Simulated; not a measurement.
# Run report: BH2Cl3O, molecular dynamics (part 1 of 3)

System: BH2Cl3O.
Method: RHF/def2-SVP.

It belongs to a series of runs on one base structure; here: dynamics from the highest image of the converged band. Figures and captions count atoms from 1; the log counts them from 0 in places.

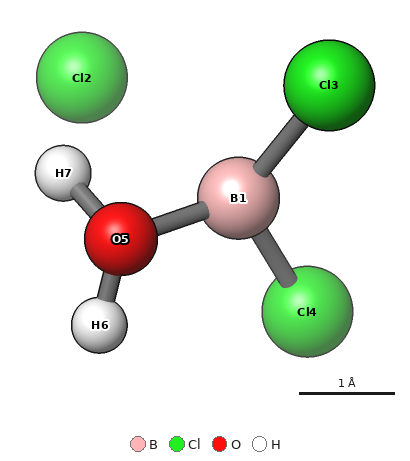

The starting structure (ball-and-stick view, seen at a tilt; atoms are numbered from 1 in the order of the input).

## Results in brief

- outcome: finished
- mean temperature over the second half: 1017 K
- trajectory: 200 steps, 100 fs
- ensemble: nve
- temperature in the input: 300.0 K
- time step: 0.5 fs
- potential energy (last step): −40240.1406 eV
- mean-field energy (last step): −40240.1406 eV
- largest force (length of the vector) (last step): 5.308 eV/Å
- hardware: 1 thread of Intel Xeon @ 2.50GHz (Skylake/Cascade Lake), 64 GiB of memory available, shared host
- wall time: 8.8 min
- peak memory: 0.21 GiB

## Notes

So short a trajectory is not equilibrated.

## Input
```yaml
crystal:
  periodic: [false, false, false]
  atoms:
    - { symbol: B, position_ang: [0.048188, -0.353246, -0.179246] }
    - { symbol: Cl, position_ang: [-0.015389, 0.143809, 2.19948] }
    - { symbol: Cl, position_ang: [1.556492, 0.311409, -0.759504] }
    - { symbol: Cl, position_ang: [-1.50341, 0.085134, -0.886235] }
    - { symbol: O, position_ang: [0.113958, -1.70661, 0.382191] }
    - { symbol: H, position_ang: [-0.678281, -2.215933, 0.235756] }
    - { symbol: H, position_ang: [0.127941, -1.294162, 1.428258] }
basis:
  gaussian: { orbitals: def2-SVP }
hamiltonian:
  xc: hf
md:
  timestep: 0.5
  n_steps: 200
  ensemble: nve
  temperature: 300.0
  initial_velocities: maxwell_boltzmann
  seed: 11040
```

Launched with:
```bash
dft run input.yaml --threads 1 --pin off --max-ram 2048MiB --backend cpu --events-out ev --progress --plain --runs-dir out
```

## Output
```
Engine: dft, x86_64-unknown-linux-gnu
Functional definition: HF
  exchange = exact_x
  correlation = 0
936 factors; integrals over basis functions are off by at most 3.7e-4 eV
mean field evaluation 1: about -40237.4595 eV, gradient 2.9e1 eV
mean field evaluation 2: about -40237.5990 eV, gradient 2.9e1 eV
mean field evaluation 4: about -40239.8341 eV, gradient 2.5e0 eV
mean field evaluation 8: about -40239.8683 eV, gradient 1.6e-1 eV
mean field -40239.86841595 eV, -1478.7878887236 hartree, gradient 8.0e-5 eV, S^2 0.000000; 0 other end points of the search recorded, 0 dependent functions left out
the calculation of the forces begins
reference -40239.86841595 eV, -1478.7878887236 hartree; 33, 33 occupied and 59, 59 virtual orbitals, 936 factors
md step     0: t =     0.00 fs  T =   300.0 K  F+E_penalty+E_count = -40239.86841595 eV  E_kin = 0.193890 eV  conserved = -40239.67452595 eV  (37 SCF iters)
these checks for a lower state are left out or cut short: starts, cluster_reference, orbital_swaps, neighbouring_geometries, increment
936 factors; integrals over basis functions are off by at most 3.8e-4 eV
mean field evaluation 16: about -40239.8681 eV, gradient 1.3e-3 eV
mean field -40239.86812754 eV, -1478.7878781250 hartree, gradient 8.4e-6 eV, S^2 0.000000; 0 other end points of the search recorded, 0 dependent functions left out
the calculation of the forces begins
reference -40239.86812754 eV, -1478.7878781250 hartree; 33, 33 occupied and 59, 59 virtual orbitals, 936 factors
md step     1: t =     0.50 fs  T =   299.5 K  F+E_penalty+E_count = -40239.86812754 eV  E_kin = 0.193598 eV  conserved = -40239.67452995 eV  (38 SCF iters)
[... from here on the SCF iterations and repeated set-up lines of each step are left out, up to the last step ...]
md step     2: t =     1.00 fs  T =   299.1 K  F+E_penalty+E_count = -40239.86781644 eV  E_kin = 0.193294 eV  conserved = -40239.67452290 eV  (38 SCF iters)
md step     3: t =     1.50 fs  T =   298.8 K  F+E_penalty+E_count = -40239.86764564 eV  E_kin = 0.193134 eV  conserved = -40239.67451149 eV  (37 SCF iters)
md step     4: t =     2.00 fs  T =   299.2 K  F+E_penalty+E_count = -40239.86785767 eV  E_kin = 0.193354 eV  conserved = -40239.67450416 eV  (38 SCF iters)
md step     5: t =     2.50 fs  T =   300.4 K  F+E_penalty+E_count = -40239.86864437 eV  E_kin = 0.194135 eV  conserved = -40239.67450893 eV  (38 SCF iters)
md step     6: t =     3.00 fs  T =   302.5 K  F+E_penalty+E_count = -40239.87002946 eV  E_kin = 0.195499 eV  conserved = -40239.67453075 eV  (37 SCF iters)
md step     7: t =     3.50 fs  T =   305.2 K  F+E_penalty+E_count = -40239.87179709 eV  E_kin = 0.197227 eV  conserved = -40239.67456997 eV  (38 SCF iters)
md step     8: t =     4.00 fs  T =   307.7 K  F+E_penalty+E_count = -40239.87349538 eV  E_kin = 0.198875 eV  conserved = -40239.67462013 eV  (38 SCF iters)
md step     9: t =     4.50 fs  T =   309.3 K  F+E_penalty+E_count = -40239.87454320 eV  E_kin = 0.199877 eV  conserved = -40239.67466636 eV  (38 SCF iters)
md step    10: t =     5.00 fs  T =   309.1 K  F+E_penalty+E_count = -40239.87445624 eV  E_kin = 0.199769 eV  conserved = -40239.67468705 eV  (38 SCF iters)
md step    11: t =     5.50 fs  T =   307.1 K  F+E_penalty+E_count = -40239.87316516 eV  E_kin = 0.198504 eV  conserved = -40239.67466079 eV  (38 SCF iters)
md step    12: t =     6.00 fs  T =   304.4 K  F+E_penalty+E_count = -40239.87131454 eV  E_kin = 0.196735 eV  conserved = -40239.67457919 eV  (38 SCF iters)
md step    13: t =     6.50 fs  T =   303.1 K  F+E_penalty+E_count = -40239.87034251 eV  E_kin = 0.195879 eV  conserved = -40239.67446345 eV  (38 SCF iters)
md step    14: t =     7.00 fs  T =   306.0 K  F+E_penalty+E_count = -40239.87213125 eV  E_kin = 0.197767 eV  conserved = -40239.67436399 eV  (38 SCF iters)
md step    15: t =     7.50 fs  T =   315.5 K  F+E_penalty+E_count = -40239.87823660 eV  E_kin = 0.203898 eV  conserved = -40239.67433834 eV  (38 SCF iters)
md step    16: t =     8.00 fs  T =   332.1 K  F+E_penalty+E_count = -40239.88904840 eV  E_kin = 0.214637 eV  conserved = -40239.67441162 eV  (38 SCF iters)
md step    17: t =     8.50 fs  T =   354.1 K  F+E_penalty+E_count = -40239.90344030 eV  E_kin = 0.228885 eV  conserved = -40239.67455559 eV  (38 SCF iters)
md step    18: t =     9.00 fs  T =   378.3 K  F+E_penalty+E_count = -40239.91921346 eV  E_kin = 0.244511 eV  conserved = -40239.67470285 eV  (38 SCF iters)
md step    19: t =     9.50 fs  T =   401.2 K  F+E_penalty+E_count = -40239.93410284 eV  E_kin = 0.259312 eV  conserved = -40239.67479065 eV  (61 SCF iters)
md step    20: t =    10.00 fs  T =   420.8 K  F+E_penalty+E_count = -40239.94673930 eV  E_kin = 0.271948 eV  conserved = -40239.67479115 eV  (38 SCF iters)
md step    21: t =    10.50 fs  T =   436.9 K  F+E_penalty+E_count = -40239.95709469 eV  E_kin = 0.282379 eV  conserved = -40239.67471618 eV  (38 SCF iters)
md step    22: t =    11.00 fs  T =   451.4 K  F+E_penalty+E_count = -40239.96632267 eV  E_kin = 0.291721 eV  conserved = -40239.67460125 eV  (38 SCF iters)
md step    23: t =    11.50 fs  T =   466.9 K  F+E_penalty+E_count = -40239.97621812 eV  E_kin = 0.301731 eV  conserved = -40239.67448693 eV  (37 SCF iters)
md step    24: t =    12.00 fs  T =   486.1 K  F+E_penalty+E_count = -40239.98857736 eV  E_kin = 0.314170 eV  conserved = -40239.67440744 eV  (37 SCF iters)
md step    25: t =    12.50 fs  T =   511.0 K  F+E_penalty+E_count = -40240.00464777 eV  E_kin = 0.330261 eV  conserved = -40239.67438662 eV  (38 SCF iters)
md step    26: t =    13.00 fs  T =   542.0 K  F+E_penalty+E_count = -40240.02474832 eV  E_kin = 0.350313 eV  conserved = -40239.67443547 eV  (38 SCF iters)
md step    27: t =    13.50 fs  T =   578.0 K  F+E_penalty+E_count = -40240.04810769 eV  E_kin = 0.373559 eV  conserved = -40239.67454819 eV  (38 SCF iters)
md step    28: t =    14.00 fs  T =   616.3 K  F+E_penalty+E_count = -40240.07298915 eV  E_kin = 0.398294 eV  conserved = -40239.67469491 eV  (38 SCF iters)
md step    29: t =    14.50 fs  T =   653.5 K  F+E_penalty+E_count = -40240.09719971 eV  E_kin = 0.422382 eV  conserved = -40239.67481765 eV  (38 SCF iters)
md step    30: t =    15.00 fs  T =   687.2 K  F+E_penalty+E_count = -40240.11900772 eV  E_kin = 0.444163 eV  conserved = -40239.67484444 eV  (37 SCF iters)
md step    31: t =    15.50 fs  T =   717.2 K  F+E_penalty+E_count = -40240.13822831 eV  E_kin = 0.463500 eV  conserved = -40239.67472821 eV  (38 SCF iters)
md step    32: t =    16.00 fs  T =   746.3 K  F+E_penalty+E_count = -40240.15686299 eV  E_kin = 0.482363 eV  conserved = -40239.67449974 eV  (38 SCF iters)
md step    33: t =    16.50 fs  T =   780.2 K  F+E_penalty+E_count = -40240.17853993 eV  E_kin = 0.504256 eV  conserved = -40239.67428367 eV  (38 SCF iters)
md step    34: t =    17.00 fs  T =   823.7 K  F+E_penalty+E_count = -40240.20659496 eV  E_kin = 0.532365 eV  conserved = -40239.67423045 eV  (38 SCF iters)
md step    35: t =    17.50 fs  T =   878.0 K  F+E_penalty+E_count = -40240.24184348 eV  E_kin = 0.567446 eV  conserved = -40239.67439760 eV  (37 SCF iters)
md step    36: t =    18.00 fs  T =   939.3 K  F+E_penalty+E_count = -40240.28176077 eV  E_kin = 0.607066 eV  conserved = -40239.67469444 eV  (38 SCF iters)
md step    37: t =    18.50 fs  T =  1000.9 K  F+E_penalty+E_count = -40240.32184452 eV  E_kin = 0.646890 eV  conserved = -40239.67495427 eV  (37 SCF iters)
md step    38: t =    19.00 fs  T =  1056.9 K  F+E_penalty+E_count = -40240.35812866 eV  E_kin = 0.683074 eV  conserved = -40239.67505490 eV  (38 SCF iters)
md step    39: t =    19.50 fs  T =  1104.9 K  F+E_penalty+E_count = -40240.38906563 eV  E_kin = 0.714083 eV  conserved = -40239.67498235 eV  (37 SCF iters)
md step    40: t =    20.00 fs  T =  1146.5 K  F+E_penalty+E_count = -40240.41580356 eV  E_kin = 0.740996 eV  conserved = -40239.67480783 eV  (38 SCF iters)
md step    41: t =    20.50 fs  T =  1186.0 K  F+E_penalty+E_count = -40240.44112563 eV  E_kin = 0.766494 eV  conserved = -40239.67463213 eV  (37 SCF iters)
md step    42: t =    21.00 fs  T =  1227.5 K  F+E_penalty+E_count = -40240.46787565 eV  E_kin = 0.793334 eV  conserved = -40239.67454140 eV  (37 SCF iters)
md step    43: t =    21.50 fs  T =  1273.4 K  F+E_penalty+E_count = -40240.49757527 eV  E_kin = 0.822990 eV  conserved = -40239.67458549 eV  (37 SCF iters)
md step    44: t =    22.00 fs  T =  1322.7 K  F+E_penalty+E_count = -40240.52962093 eV  E_kin = 0.854853 eV  conserved = -40239.67476765 eV  (36 SCF iters)
md step    45: t =    22.50 fs  T =  1371.2 K  F+E_penalty+E_count = -40240.56124982 eV  E_kin = 0.886213 eV  conserved = -40239.67503701 eV  (34 SCF iters)
md step    46: t =    23.00 fs  T =  1412.8 K  F+E_penalty+E_count = -40240.58837750 eV  E_kin = 0.913087 eV  conserved = -40239.67529083 eV  (35 SCF iters)
md step    47: t =    23.50 fs  T =  1441.8 K  F+E_penalty+E_count = -40240.60723760 eV  E_kin = 0.931837 eV  conserved = -40239.67540087 eV  (34 SCF iters)
md step    48: t =    24.00 fs  T =  1456.1 K  F+E_penalty+E_count = -40240.61633768 eV  E_kin = 0.941052 eV  conserved = -40239.67528567 eV  (33 SCF iters)
md step    49: t =    24.50 fs  T =  1458.5 K  F+E_penalty+E_count = -40240.61763066 eV  E_kin = 0.942637 eV  conserved = -40239.67499416 eV  (34 SCF iters)
md step    50: t =    25.00 fs  T =  1455.9 K  F+E_penalty+E_count = -40240.61568042 eV  E_kin = 0.940960 eV  conserved = -40239.67472091 eV  (34 SCF iters)
md step    51: t =    25.50 fs  T =  1454.5 K  F+E_penalty+E_count = -40240.61472667 eV  E_kin = 0.940050 eV  conserved = -40239.67467703 eV  (35 SCF iters)
md step    52: t =    26.00 fs  T =  1455.5 K  F+E_penalty+E_count = -40240.61558519 eV  E_kin = 0.940679 eV  conserved = -40239.67490638 eV  (35 SCF iters)
md step    53: t =    26.50 fs  T =  1454.1 K  F+E_penalty+E_count = -40240.61500922 eV  E_kin = 0.939765 eV  conserved = -40239.67524445 eV  (36 SCF iters)
md step    54: t =    27.00 fs  T =  1443.0 K  F+E_penalty+E_count = -40240.60809362 eV  E_kin = 0.932625 eV  conserved = -40239.67546889 eV  (35 SCF iters)
md step    55: t =    27.50 fs  T =  1417.5 K  F+E_penalty+E_count = -40240.59159561 eV  E_kin = 0.916128 eV  conserved = -40239.67546779 eV  (33 SCF iters)
md step    56: t =    28.00 fs  T =  1377.7 K  F+E_penalty+E_count = -40240.56569334 eV  E_kin = 0.890415 eV  conserved = -40239.67527862 eV  (35 SCF iters)
md step    57: t =    28.50 fs  T =  1328.3 K  F+E_penalty+E_count = -40240.53349793 eV  E_kin = 0.858477 eV  conserved = -40239.67502045 eV  (35 SCF iters)
md step    58: t =    29.00 fs  T =  1275.6 K  F+E_penalty+E_count = -40240.49924814 eV  E_kin = 0.824435 eV  conserved = -40239.67481272 eV  (35 SCF iters)
md step    59: t =    29.50 fs  T =  1225.0 K  F+E_penalty+E_count = -40240.46641781 eV  E_kin = 0.791687 eV  conserved = -40239.67473105 eV  (37 SCF iters)
md step    60: t =    30.00 fs  T =  1178.5 K  F+E_penalty+E_count = -40240.43648386 eV  E_kin = 0.761690 eV  conserved = -40239.67479345 eV  (37 SCF iters)
md step    61: t =    30.50 fs  T =  1135.2 K  F+E_penalty+E_count = -40240.40863193 eV  E_kin = 0.733674 eV  conserved = -40239.67495766 eV  (36 SCF iters)
md step    62: t =    31.00 fs  T =  1091.3 K  F+E_penalty+E_count = -40240.38045473 eV  E_kin = 0.705331 eV  conserved = -40239.67512335 eV  (36 SCF iters)
md step    63: t =    31.50 fs  T =  1043.5 K  F+E_penalty+E_count = -40240.34955831 eV  E_kin = 0.674401 eV  conserved = -40239.67515764 eV  (36 SCF iters)
md step    64: t =    32.00 fs  T =   991.3 K  F+E_penalty+E_count = -40240.31562741 eV  E_kin = 0.640668 eV  conserved = -40239.67495894 eV  (36 SCF iters)
md step    65: t =    32.50 fs  T =   939.7 K  F+E_penalty+E_count = -40240.28193321 eV  E_kin = 0.607343 eV  conserved = -40239.67459047 eV  (35 SCF iters)
md step    66: t =    33.00 fs  T =   898.2 K  F+E_penalty+E_count = -40240.25466007 eV  E_kin = 0.580484 eV  conserved = -40239.67417612 eV  (36 SCF iters)
md step    67: t =    33.50 fs  T =   875.9 K  F+E_penalty+E_count = -40240.24012744 eV  E_kin = 0.566124 eV  conserved = -40239.67400298 eV  (37 SCF iters)
md step    68: t =    34.00 fs  T =   877.0 K  F+E_penalty+E_count = -40240.24090467 eV  E_kin = 0.566778 eV  conserved = -40239.67412712 eV  (37 SCF iters)
md step    69: t =    34.50 fs  T =   897.7 K  F+E_penalty+E_count = -40240.25464094 eV  E_kin = 0.580167 eV  conserved = -40239.67447441 eV  (36 SCF iters)
md step    70: t =    35.00 fs  T =   930.4 K  F+E_penalty+E_count = -40240.27605191 eV  E_kin = 0.601296 eV  conserved = -40239.67475548 eV  (34 SCF iters)
md step    71: t =    35.50 fs  T =   968.6 K  F+E_penalty+E_count = -40240.30081146 eV  E_kin = 0.625986 eV  conserved = -40239.67482563 eV  (34 SCF iters)
md step    72: t =    36.00 fs  T =  1010.4 K  F+E_penalty+E_count = -40240.32776560 eV  E_kin = 0.653051 eV  conserved = -40239.67471435 eV  (34 SCF iters)
md step    73: t =    36.50 fs  T =  1058.4 K  F+E_penalty+E_count = -40240.35858514 eV  E_kin = 0.684033 eV  conserved = -40239.67455250 eV  (35 SCF iters)
md step    74: t =    37.00 fs  T =  1116.1 K  F+E_penalty+E_count = -40240.39578866 eV  E_kin = 0.721315 eV  conserved = -40239.67447382 eV  (37 SCF iters)
md step    75: t =    37.50 fs  T =  1185.3 K  F+E_penalty+E_count = -40240.44063132 eV  E_kin = 0.766074 eV  conserved = -40239.67455758 eV  (34 SCF iters)
md step    76: t =    38.00 fs  T =  1264.1 K  F+E_penalty+E_count = -40240.49180120 eV  E_kin = 0.816986 eV  conserved = -40239.67481503 eV  (35 SCF iters)
md step    77: t =    38.50 fs  T =  1346.2 K  F+E_penalty+E_count = -40240.54521069 eV  E_kin = 0.870018 eV  conserved = -40239.67519271 eV  (34 SCF iters)
md step    78: t =    39.00 fs  T =  1422.4 K  F+E_penalty+E_count = -40240.59485419 eV  E_kin = 0.919271 eV  conserved = -40239.67558296 eV  (33 SCF iters)
md step    79: t =    39.50 fs  T =  1483.4 K  F+E_penalty+E_count = -40240.63455458 eV  E_kin = 0.958709 eV  conserved = -40239.67584537 eV  (33 SCF iters)
md step    80: t =    40.00 fs  T =  1523.0 K  F+E_penalty+E_count = -40240.66016045 eV  E_kin = 0.984291 eV  conserved = -40239.67586948 eV  (33 SCF iters)
md step    81: t =    40.50 fs  T =  1540.4 K  F+E_penalty+E_count = -40240.67120912 eV  E_kin = 0.995549 eV  conserved = -40239.67566058 eV  (33 SCF iters)
md step    82: t =    41.00 fs  T =  1540.1 K  F+E_penalty+E_count = -40240.67077024 eV  E_kin = 0.995390 eV  conserved = -40239.67538044 eV  (33 SCF iters)
md step    83: t =    41.50 fs  T =  1528.3 K  F+E_penalty+E_count = -40240.66297825 eV  E_kin = 0.987728 eV  conserved = -40239.67525065 eV  (33 SCF iters)
md step    84: t =    42.00 fs  T =  1507.7 K  F+E_penalty+E_count = -40240.64975835 eV  E_kin = 0.974397 eV  conserved = -40239.67536155 eV  (33 SCF iters)
md step    85: t =    42.50 fs  T =  1476.0 K  F+E_penalty+E_count = -40240.62949583 eV  E_kin = 0.953909 eV  conserved = -40239.67558711 eV  (33 SCF iters)
md step    86: t =    43.00 fs  T =  1428.4 K  F+E_penalty+E_count = -40240.59885378 eV  E_kin = 0.923146 eV  conserved = -40239.67570823 eV  (33 SCF iters)
md step    87: t =    43.50 fs  T =  1362.2 K  F+E_penalty+E_count = -40240.55599597 eV  E_kin = 0.880395 eV  conserved = -40239.67560124 eV  (34 SCF iters)
md step    88: t =    44.00 fs  T =  1279.9 K  F+E_penalty+E_count = -40240.50250937 eV  E_kin = 0.827209 eV  conserved = -40239.67530005 eV  (34 SCF iters)
md step    89: t =    44.50 fs  T =  1188.4 K  F+E_penalty+E_count = -40240.44299668 eV  E_kin = 0.768068 eV  conserved = -40239.67492897 eV  (34 SCF iters)
md step    90: t =    45.00 fs  T =  1096.4 K  F+E_penalty+E_count = -40240.38321314 eV  E_kin = 0.708599 eV  conserved = -40239.67461445 eV  (35 SCF iters)
md step    91: t =    45.50 fs  T =  1011.4 K  F+E_penalty+E_count = -40240.32809385 eV  E_kin = 0.653660 eV  conserved = -40239.67443407 eV  (34 SCF iters)
md step    92: t =    46.00 fs  T =   937.8 K  F+E_penalty+E_count = -40240.28049266 eV  E_kin = 0.606084 eV  conserved = -40239.67440841 eV  (35 SCF iters)
md step    93: t =    46.50 fs  T =   876.3 K  F+E_penalty+E_count = -40240.24084589 eV  E_kin = 0.566343 eV  conserved = -40239.67450278 eV  (34 SCF iters)
md step    94: t =    47.00 fs  T =   824.9 K  F+E_penalty+E_count = -40240.20773790 eV  E_kin = 0.533104 eV  conserved = -40239.67463346 eV  (34 SCF iters)
md step    95: t =    47.50 fs  T =   780.7 K  F+E_penalty+E_count = -40240.17925017 eV  E_kin = 0.504564 eV  conserved = -40239.67468583 eV  (34 SCF iters)
md step    96: t =    48.00 fs  T =   742.9 K  F+E_penalty+E_count = -40240.15472454 eV  E_kin = 0.480152 eV  conserved = -40239.67457243 eV  (56 SCF iters)
md step    97: t =    48.50 fs  T =   714.4 K  F+E_penalty+E_count = -40240.13602914 eV  E_kin = 0.461715 eV  conserved = -40239.67431417 eV  (34 SCF iters)
md step    98: t =    49.00 fs  T =   701.0 K  F+E_penalty+E_count = -40240.12713139 eV  E_kin = 0.453058 eV  conserved = -40239.67407355 eV  (34 SCF iters)
md step    99: t =    49.50 fs  T =   708.0 K  F+E_penalty+E_count = -40240.13160968 eV  E_kin = 0.457555 eV  conserved = -40239.67405495 eV  (34 SCF iters)
md step   100: t =    50.00 fs  T =   735.5 K  F+E_penalty+E_count = -40240.14967420 eV  E_kin = 0.475356 eV  conserved = -40239.67431830 eV  (34 SCF iters)
md step   101: t =    50.50 fs  T =   777.7 K  F+E_penalty+E_count = -40240.17735204 eV  E_kin = 0.502644 eV  conserved = -40239.67470776 eV  (34 SCF iters)
md step   102: t =    51.00 fs  T =   825.9 K  F+E_penalty+E_count = -40240.20879943 eV  E_kin = 0.533809 eV  conserved = -40239.67499011 eV  (34 SCF iters)
md step   103: t =    51.50 fs  T =   873.8 K  F+E_penalty+E_count = -40240.23977150 eV  E_kin = 0.564729 eV  conserved = -40239.67504225 eV  (35 SCF iters)
md step   104: t =    52.00 fs  T =   920.0 K  F+E_penalty+E_count = -40240.26951581 eV  E_kin = 0.594608 eV  conserved = -40239.67490752 eV  (34 SCF iters)
```
